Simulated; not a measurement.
# 10 H2CO in a periodic box: molecular dynamics, part 3 of 3

Aim: see how the packed molecules move, order and perhaps react. The start is relaxed first. Runs: 280 steps of 0.5 fs under a Langevin thermostat at 500 K; 200 steps of 0.5 fs under a Langevin thermostat at 500 K. The molecules were packed at random to 0.908 g/cm³.

DFT PBE+D3(BJ), plane waves, PAW, scalar-relativistic, no spin polarisation.

### Step 8. Run 2

200 steps of 0.5 fs under a Langevin thermostat at 500 K, starting from the last frame of an earlier run, with new velocities.

input.yaml

```yaml
accuracy: low
crystal:
  lattice:
    - [8.188244, 0.0, 0.0]
    - [0.0, 8.188244, 0.0]
    - [0.0, 0.0, 8.188244]
  atoms:
    - { symbol: O, position: [0.05965462, 0.55784458, 0.57497178] }
    - { symbol: C, position: [0.18473688, 0.51862299, 0.50871316] }
    - { symbol: H, position: [0.30290198, 0.51039488, 0.57120855] }
    - { symbol: H, position: [0.19270684, 0.45476091, 0.39421809] }
    - { symbol: O, position: [0.37926207, 0.80595951, 0.24430419] }
    - { symbol: C, position: [0.49707713, 0.89637714, 0.26056106] }
    - { symbol: H, position: [0.59393967, 0.85975791, 0.35052545] }
    - { symbol: H, position: [0.50505805, 1.01869848, 0.20508299] }
    - { symbol: O, position: [0.50868014, 0.68184909, 0.67582051] }
    - { symbol: C, position: [0.63261122, 0.61952652, 0.72220653] }
    - { symbol: H, position: [0.63839064, 0.51006066, 0.79753204] }
    - { symbol: H, position: [0.74406602, 0.6770976, 0.69525356] }
    - { symbol: O, position: [0.06665756, 0.89884407, 0.86302479] }
    - { symbol: C, position: [0.1563849, 0.78319055, 0.86150138] }
    - { symbol: H, position: [0.24104556, 0.75215787, 0.76613122] }
    - { symbol: H, position: [0.17961507, 0.71791733, 0.9790579] }
    - { symbol: O, position: [0.78328295, 0.70872341, 0.08223997] }
    - { symbol: C, position: [0.88115779, 0.64376889, 0.17174385] }
    - { symbol: H, position: [0.84550487, 0.57206978, 0.27612334] }
    - { symbol: H, position: [1.02352627, 0.66061771, 0.15974662] }
    - { symbol: O, position: [0.80338746, 0.23404463, 1.17011409] }
    - { symbol: C, position: [0.8105974, 0.1467562, 1.05697984] }
    - { symbol: H, position: [0.80453162, 0.20081037, 0.92432584] }
    - { symbol: H, position: [0.82829754, 0.00988789, 1.07026737] }
    - { symbol: O, position: [0.12299745, -0.01320206, 0.46446905] }
    - { symbol: C, position: [0.12526646, 0.05916339, 0.33371249] }
    - { symbol: H, position: [0.15273793, 0.18543967, 0.30729669] }
    - { symbol: H, position: [0.08427117, 0.00010657, 0.21052839] }
    - { symbol: O, position: [0.23955057, 0.24309259, 1.07540109] }
    - { symbol: C, position: [0.22223223, 0.25650032, 0.92917923] }
    - { symbol: H, position: [0.24965255, 0.37989475, 0.86609616] }
    - { symbol: H, position: [0.17486534, 0.15095723, 0.8603095] }
    - { symbol: O, position: [0.50900733, 0.33082508, 0.34618411] }
    - { symbol: C, position: [0.50554235, 0.42165816, 0.2281994] }
    - { symbol: H, position: [0.43208226, 0.52857625, 0.20262132] }
    - { symbol: H, position: [0.58557823, 0.42466126, 0.12535913] }
    - { symbol: O, position: [0.47403535, 0.09162657, 0.74867451] }
    - { symbol: C, position: [0.43601163, 0.09309102, 0.60693523] }
    - { symbol: H, position: [0.37423496, 0.20121998, 0.54868752] }
    - { symbol: H, position: [0.44005729, -0.01656816, 0.53164881] }
basis:
  ecutwfc: 420.0
kpoints:
  mp_grid: { grid: [1, 1, 1] }
hamiltonian:
  xc: pbe
  dispersion: d3bj
scf:
  occupations: { method: fermi_dirac, width: 0.002 }
  lower_state_search: "off"
  max_iter: 79
md:
  timestep: 0.5
  n_steps: 200
  ensemble: nvt_langevin
  temperature: 500.0
  initial_velocities: maxwell_boltzmann
  seed: 955340
  friction: 0.01
```

Launch:

```console
dft run input.yaml --threads 1 --pin off --max-ram 3072MiB --backend cpu --events-out ev --progress --plain --runs-dir out
```

Output, shortened:

```text
Warning: md: disabling space-group detection — thermal motion breaks the input geometry's symmetry, so no spatial operation reduces the k-mesh or symmetrises the density; time reversal is kept, so that k and −k are solved as one point where they differ and the mesh holds both, and exact [...]
Warning: RAYON_NUM_THREADS=1 ignored (pool sized by the plan → 1); use --threads N
[...]
Pseudopotentials: kind: paw
Pseudopotential: O, paw, valence charge 6, recommended cutoff 420 eV (normal), O.paw
Pseudopotential: C, paw, valence charge 4, recommended cutoff 420 eV (normal), C.paw
[...]
md step     2: t =     1.00 fs  T =   466.3 K  F+E_penalty+E_count = -8490.25164827 eV  E_kin = 2.411043 eV  (9 SCF iters)
[...]
md step     4: t =     2.00 fs  T =   440.5 K  F+E_penalty+E_count = -8490.08469728 eV  E_kin = 2.277711 eV  (9 SCF iters)
[...]
md step     6: t =     3.00 fs  T =   406.8 K  F+E_penalty+E_count = -8489.85288169 eV  E_kin = 2.103372 eV  (6 SCF iters)
[...]
md step     8: t =     4.00 fs  T =   409.9 K  F+E_penalty+E_count = -8489.75511955 eV  E_kin = 2.119216 eV  (7 SCF iters)
md step     9: t =     4.50 fs  T =   414.7 K  F+E_penalty+E_count = -8489.77728416 eV  E_kin = 2.144023 eV  (6 SCF iters)
```

### Step 9. More of the same log: dynamics from the last frame of the run before

The log, continued, shortened:

```text
md step    10: t =     5.00 fs  T =   437.4 K  F+E_penalty+E_count = -8489.82490109 eV  E_kin = 2.261311 eV  (9 SCF iters)
[...]
md step    26: t =    13.00 fs  T =   520.8 K  F+E_penalty+E_count = -8490.30540042 eV  E_kin = 2.692726 eV  (7 SCF iters)
[...]
md step    42: t =    21.00 fs  T =   404.0 K  F+E_penalty+E_count = -8489.95287808 eV  E_kin = 2.088963 eV  (6 SCF iters)
[...]
  atom   3  H      0.49288809    -0.19591163     0.37164967
  atom   4  H      0.22555229    -0.28677551     0.95322523
  atom   5  O     -0.39823744    -1.41278715     0.54184793
  atom   6  C     -1.33655983     1.87310566    -0.71900576
  atom   7  H      1.05984464    -0.55227161     0.35151636
  atom   8  H      0.66652865     0.13081738    -0.22857026
[...]
--- Band table (eV) ---
[...]
--- MD trajectory: 200 steps, t = 0.0 → 100.0 fs ---
  final state: T = 432.7 K   F+E_penalty+E_count = -8490.23632466 eV   E_kin = 2.237307 eV
```

Wall time 9.2 min (1 thread of AMD EPYC 7R43 (Zen 3), shared host); peak memory 0.61 GiB.

### Step 10. What the atoms did

One step in 8; energies are changes from step 0; msd is the mean square displacement from the start, the centre of mass held:

```tsv
time (fs)	T (K)	potential energy change (meV/atom)	msd H (Å²)	msd C (Å²)	msd O (Å²)
0.0	488	0.0	0.000	0.000	0.000
4.0	410	12.1	0.018	0.001	0.001
8.0	452	7.3	0.048	0.004	0.003
12.0	535	-3.4	0.079	0.007	0.006
16.0	420	7.2	0.121	0.011	0.010
20.0	411	7.6	0.164	0.017	0.014
24.0	504	-1.2	0.209	0.025	0.019
28.0	488	4.9	0.293	0.032	0.026
32.0	415	14.3	0.397	0.037	0.034
36.0	503	3.4	0.451	0.044	0.042
40.0	496	5.3	0.515	0.058	0.049
44.0	455	14.1	0.618	0.075	0.056
48.0	532	5.3	0.688	0.091	0.068
52.0	502	11.5	0.775	0.103	0.083
56.0	470	10.5	0.871	0.114	0.099
60.0	505	3.4	0.893	0.131	0.113
64.0	475	12.3	0.957	0.149	0.129
68.0	504	8.4	1.078	0.161	0.148
72.0	520	7.8	1.122	0.174	0.165
76.0	451	10.4	1.133	0.193	0.181
80.0	506	5.5	1.164	0.214	0.198
84.0	484	4.4	1.157	0.231	0.220
88.0	432	2.9	1.164	0.243	0.243
92.0	479	-1.1	1.244	0.251	0.265
96.0	457	-1.4	1.343	0.263	0.283
100.0	433	0.0	1.372	0.283	0.300
```

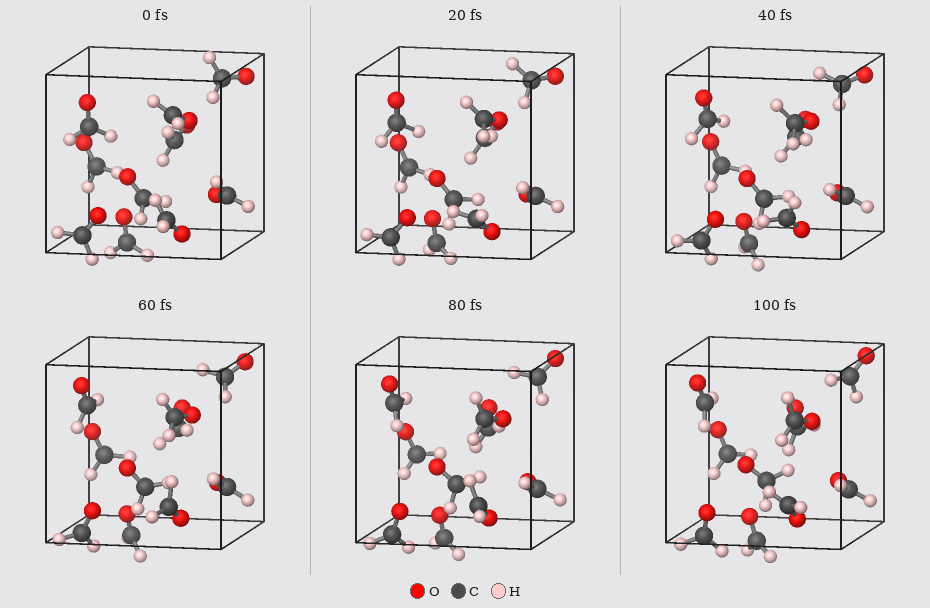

Six frames of the run, seen slightly off an axis. Each atom of the cell is drawn once. Atoms are followed across the cell's faces. Sticks are the contacts of the first frame, kept unless stretched by 40 %.

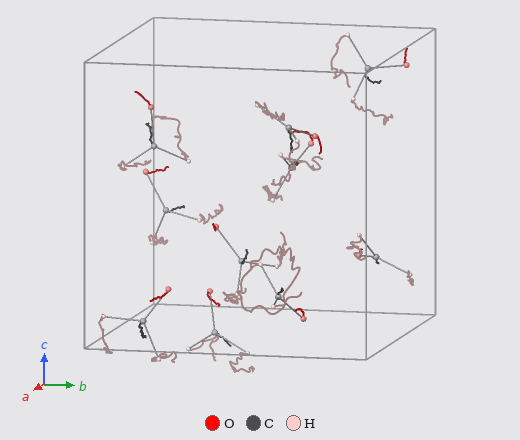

The track of every atom over the whole run, drawn from its starting place (pale balls).

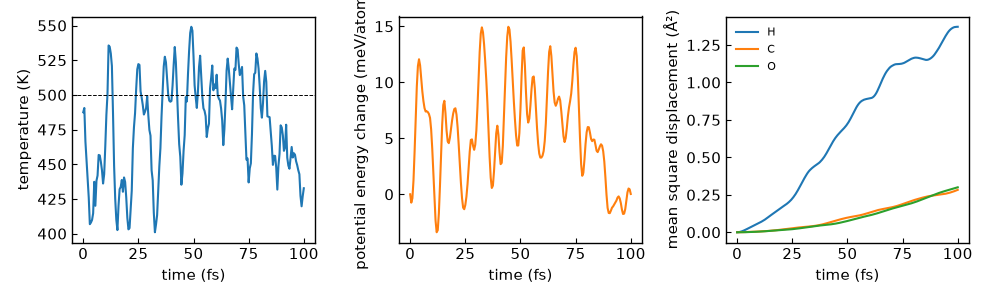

Traces against time; each panel has its own scale. The dashed line is the set temperature.

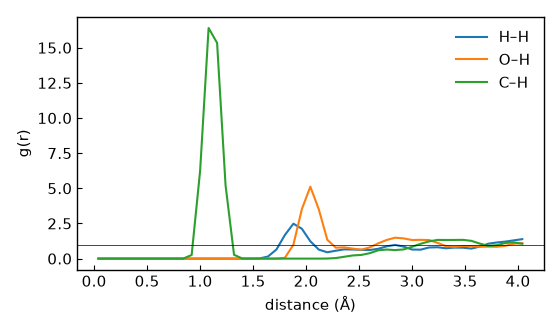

Pair distribution functions over the second half of the run, in bins of 0.08 Å, lightly smoothed, out to 4.1 Å.

First peaks of g(r) (not always the tallest), and, where a minimum follows, the mean number of second-named atoms round a first-named one up to the next minimum:

```tsv
pair	peak (Å)	height	minimum (Å)	neighbours
H–H	1.88	2.5	2.20	1.2
O–H	2.04	5.1	2.52	2.8
C–H	1.08	16.4	1.40	2.0
```

### Step 11. Frames from the trajectory

Extended XYZ, with forces in eV/Å:

```xyz
40
Lattice="8.188 0.000 0.000 0.000 8.188 0.000 0.000 0.000 8.188" Properties=species:S:1:pos:R:3:forces:R:3 pbc="T T T" time_fs=50.0 T=528 dE=0.3062
O     0.366    4.424    5.008    1.535   -0.262   -1.440
C     1.350    4.333    4.244   -3.071   -1.468    0.741
H     2.141    5.030    4.324    1.405    0.944   -0.145
H     1.378    3.495    3.459    0.166    0.801    0.622
O     2.940    6.606    2.072    2.418    1.353   -0.118
C     3.990    7.284    2.073   -1.103   -0.969    0.724
H     4.978    7.034    2.553   -0.627   -0.862    0.084
H     4.119    8.293    1.679   -0.769    0.561   -0.718
O     4.160    5.707    5.419    1.519   -0.792   -0.068
C     5.271    5.164    5.460   -1.983    0.459    0.920
H     5.524    4.555    6.409    0.279    0.517   -1.192
H     5.965    5.291    4.599    0.261   -0.296    0.364
O     0.552    7.330    7.207    1.182   -1.822   -0.313
C     1.270    6.433    6.734   -0.884    1.859   -0.515
H     1.989    6.737    5.901   -0.378   -0.610    0.739
H     1.177    5.338    6.969    0.137    0.635    0.307
O     6.405    5.740    0.905   -1.909    1.229   -0.695
C     7.326    5.373    1.570    0.158   -1.579   -2.306
H     7.908    4.589    1.090    1.114   -0.652    0.405
H     7.538    5.731    2.518    0.675    0.976    2.513
O     6.713    1.792    9.410    0.085   -1.261   -2.261
C     6.626    1.141    8.338    0.038    0.665    2.404
H     5.960    1.464    7.530   -0.163    0.299   -0.330
H     7.139    0.161    8.182   -0.034    0.342    0.177
O     0.991    0.238    3.861   -0.573    0.293   -0.579
C     0.813    0.758    2.774    0.805   -0.293   -0.960
H     0.823    1.908    2.632   -0.273   -1.234    0.049
H     0.810    0.102    1.791   -0.230    1.080    1.286
O     2.267    2.134    8.608   -0.656    0.089   -1.808
C     1.753    2.230    7.495    0.612    1.128    0.528
H     2.306    2.808    6.574   -1.006   -1.158    1.694
H     0.674    1.893    7.350    0.876    0.092   -0.325
O     4.336    2.710    2.817    0.223    1.293   -1.486
C     4.304    3.548    1.890   -1.126   -1.256    2.935
H     4.031    4.591    2.139    0.396    0.219   -0.158
H     4.274    3.249    0.860    0.497   -0.330   -1.046
O     3.988    0.570    6.394   -0.345   -0.451    0.170
C     3.301    0.595    5.390    3.119    0.481   -0.578
H     2.425    1.181    5.325   -1.831    0.406   -0.016
H     3.763    0.305    4.398   -0.539   -0.426    0.394
40
Lattice="8.188 0.000 0.000 0.000 8.188 0.000 0.000 0.000 8.188" Properties=species:S:1:pos:R:3:forces:R:3 pbc="T T T" time_fs=100.0 T=433 dE=0.0011
O     0.396    4.006    5.004   -0.162   -0.521    0.633
C     1.325    4.339    4.316   -0.423    1.024   -1.985
H     1.915    5.259    4.510    0.493   -0.196    0.372
H     1.452    3.961    3.239    0.226   -0.287    0.953
O     2.827    6.628    2.139   -0.398   -1.413    0.542
C     3.770    7.339    1.909   -1.337    1.873   -0.719
H     4.784    7.205    2.241    1.060   -0.552    0.351
H     3.517    8.285    1.381    0.666    0.131   -0.229
O     4.477    5.795    5.094   -1.673    1.121   -0.046
C     5.510    5.244    5.274    1.811   -1.784    1.944
H     5.975    5.027    6.372   -0.676    0.593   -1.767
H     6.030    4.764    4.425    0.538   -0.020   -0.093
O     0.770    7.420    7.593   -0.069    0.259    1.826
C     1.199    6.773    6.691    1.055   -0.341   -2.699
H     0.729    6.946    5.674    0.197   -0.576    0.231
H     2.180    6.123    6.638   -1.203    0.570    0.727
O     6.763    5.670    0.954    0.018   -0.244    0.271
C     7.694    5.484    1.727   -1.209    1.395   -1.806
H     8.468    6.247    1.768    0.759    0.164    0.397
H     7.715    4.594    2.305    0.265   -1.332    1.040
O     7.026    1.507    9.310   -1.109    0.026   -1.785
C     6.608    1.265    8.174    1.150   -1.552    0.910
H     6.263    2.023    7.450   -0.169    0.434    0.116
H     6.650    0.190    7.750   -0.207    1.107    0.533
O     0.863    0.517    3.939    0.137   -1.386    2.112
C     0.763    0.940    2.828    0.533    0.538   -0.894
H     0.248    1.891    2.735   -0.158    0.589   -0.816
H     1.256    0.414    1.979   -0.384    0.273   -0.239
O     2.330    2.353    8.439    0.279    0.369    0.942
C     2.119    2.631    7.295   -0.181   -0.366   -1.555
H     2.747    3.421    6.696   -0.811   -0.772    0.669
H     1.337    2.008    6.721    0.524    0.956    0.162
O     4.332    2.669    2.951    0.515   -2.437    1.106
C     4.240    3.608    2.232   -0.334    1.664   -0.935
H     3.778    4.501    2.678   -0.088    0.809   -0.475
H     4.579    3.648    1.159   -0.007   -0.128    0.330
O     4.099    0.352    6.592   -0.293    0.223   -0.304
C     3.450    0.538    5.580   -0.683   -0.347    0.434
H     2.268    0.577    5.610    1.749    0.049   -0.311
H     3.971    0.639    4.595   -0.400    0.085    0.059
```

On run 2: Against a set 500 K the second half averages 485 K with a spread of 29 K (in equilibrium 40 atoms would scatter by about 65 K, over a far longer run). Over the second half H atoms stand 1.0 Å (root mean square) from where they began, and the farthest move is 2.2 Å.

### Step 12. Results

What follows sums up all 3 parts.

| quantity | value |
| --- | --- |
| relaxation of the start | 8 moves, 1.988 eV lower |
| run 1: length | 280 steps of 0.5 fs |
| run 1: temperature, first and last step | 488 and 445 K |
| run 1: temperature, second half | mean 437 K, from 374 to 511 K |
| run 1: potential energy, second half | +40 meV/atom from this run's first step |
| run 1: mean square displacement, second half | H 0.442, O 0.249, C 0.126 Å² |
| run 2: length | 200 steps of 0.5 fs |
| run 2: temperature, first and last step | 488 and 433 K |
| run 2: temperature, second half | mean 485 K, from 420 to 534 K |
| run 2: potential energy, second half | +5 meV/atom from this run's first step |
| run 2: mean square displacement, second half | H 1.1, C 0.189, O 0.182 Å² |

What this shows: Mean temperatures of the second halves: 437 K, 485 K. In the last run: over the second half H atoms stand 1.0 Å (root mean square) from where they began, and the farthest move is 2.2 Å. A run of 100 fs with 40 atoms shows the motion but fixes no equilibrium value. The nuclei move classically, without zero-point motion, which matters most for hydrogen. Accuracy level and mesh were kept low to afford the steps.
